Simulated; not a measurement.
# puckered SnSe monolayer: electron bands

Puckered SnSe monolayer; a = 4.504 Å and b = 4.267 Å in the plane. The plot shows bands calculated with the PBE functional (a plane-wave cutoff of 420 eV and 10 × 10 × 1 k-points). Zero is the top of the valence band.

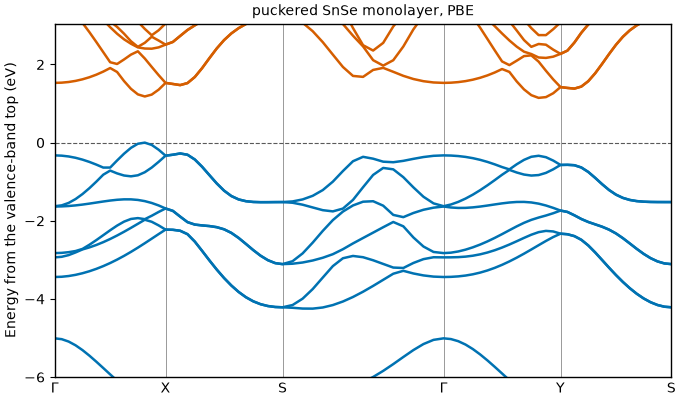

## Questions

1. Where on the path does the valence band peak?
2. Where does the lowest empty state lie?
3. Is the gap on this path direct, and how large is it?

## Answers

1. Between X and Γ (about 19 % of the way from X).
2. Between Y and Γ (about 19 % of the way from Y).
3. Indirect, 1.15 eV; the smallest vertical gap is 1.18 eV.

PBE as a rule gives too small a gap, so the measured one is probably larger. Spin–orbit coupling is left out.

The run (SCF, bands and DOS, PBE-D3(BJ), SnSe, 4 atoms, k-mesh 10×10×1, cutoff 420 eV) took 31 s on 4 threads of Arm Neoverse V2, shared host.
